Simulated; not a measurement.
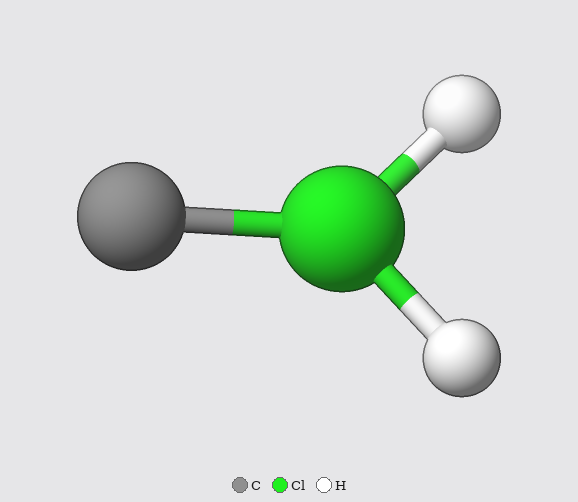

Rendered structure (ball-and-stick style). Every bond is drawn as one stick, whatever its order.

Charge +1, singlet. The computed structure is the end point of a PBE0-D4/def2-TZVP optimisation. No frequency run is at hand to confirm it as a minimum.

Q: Which formula does it have?

A: CH₂Cl⁺, 4 atoms: 1 carbon, 2 hydrogen and 1 chlorine.

Q: How many sets of symmetry-equivalent atoms are there?

A: 3: 1 C, 1 Cl, 2 H.

Q: How many bonds of each kind are drawn?

A: 2 Cl–H, 1 C–Cl. Sticks follow a distance rule.

Q: Give the symmetry (Schoenflies symbol).

A: C2v.

Run time: the PBE0-D4/def2-TZVP run behind this (4 atoms in its input) took 3.7 s of wall time on 2 threads of Arm Neoverse V2. The host was shared, so the time is rough. The program was a development build.
